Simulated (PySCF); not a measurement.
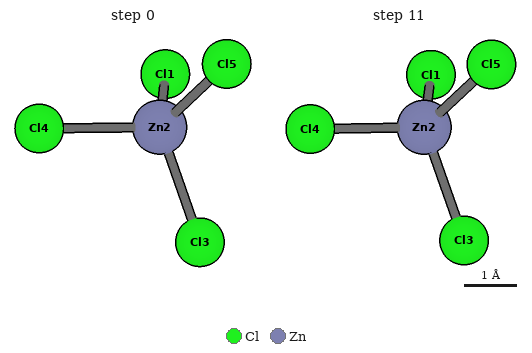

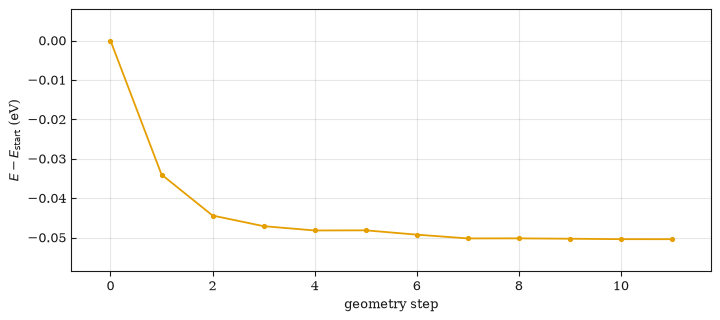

First and last geometry of a relaxation of ZnCl₄ (charge −2), with the history of the run. Style: ball-and-stick. Shown at a tilt.

The start comes from GFN2-xTB. Its atoms were then displaced at random by about 0.03 Å.

Theory: PBE0-D3(BJ)/def2-SVP geometry optimisation, gas phase in PySCF. 

### What do the curves and the structures tell?

It converged. After 11 geometry steps the energy has fallen by 0.050 eV. The atom that moves furthest after the best rigid fit is Cl4 (0.100 Å). By element the largest moves are Cl 0.100 Å, Zn 0.036 Å. Among the contacts that change: Zn2–Cl4 2.464 → 2.332 Å, Zn2–Cl3 2.369 → 2.334 Å, Cl1–Zn2 2.306 → 2.333 Å, Zn2–Cl5 2.348 → 2.338 Å. The run took 65 s on 1 thread of Arm Neoverse V1, with other jobs on the host.

Limits of the set-up: the basis has no diffuse functions, which an anion needs.
